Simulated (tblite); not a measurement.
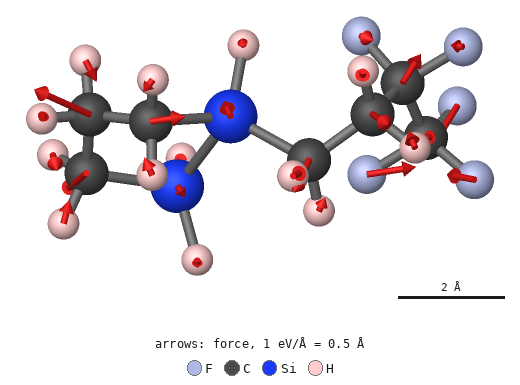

Starting geometry of C$_{7}$H$_{13}$F$_{5}$Si$_{2}$ with the computed forces as red arrows. Style: ball-and-stick. Shown from a free direction.

The calculation used GFN2-xTB geometry optimisation, gas phase (tblite 0.8.0). 

> What follows when this structure is relaxed?

It isn't relaxed: the largest force vector, on a C atom, is 3.13 eV/Å. The final displacements have little in common with the starting forces (cosine between the two patterns 0.06). The atom that moves furthest after the best rigid fit is an H atom (1.70 Å). Largest moves by element: H 1.70 Å, F 1.16 Å, Si 0.90 Å, C 0.66 Å. Among the contacts that change: C–Si 1.856 → 1.922 Å, Si–Si 2.256 → 2.317 Å, C–C 1.473 → 1.530 Å, C–F 1.384 → 1.330 Å. Bond angles that change, for instance: C–Si–Si 111.5° → 122.6°, C–Si–H 114.4° → 104.3°, Si–Si–H 111.8° → 120.8°. Among other motions, torsion angles change about C–Si by about 40°. The energy falls by 1.132 eV in 195 geometry steps.

The GFN2-xTB geometry optimisation behind this (27 atoms in its input) needed 4.9 s of wall time on 2 threads of Intel Xeon Platinum 8375C, with a peak memory of 0.18 GiB. The host was shared with other jobs, which can slow a run.
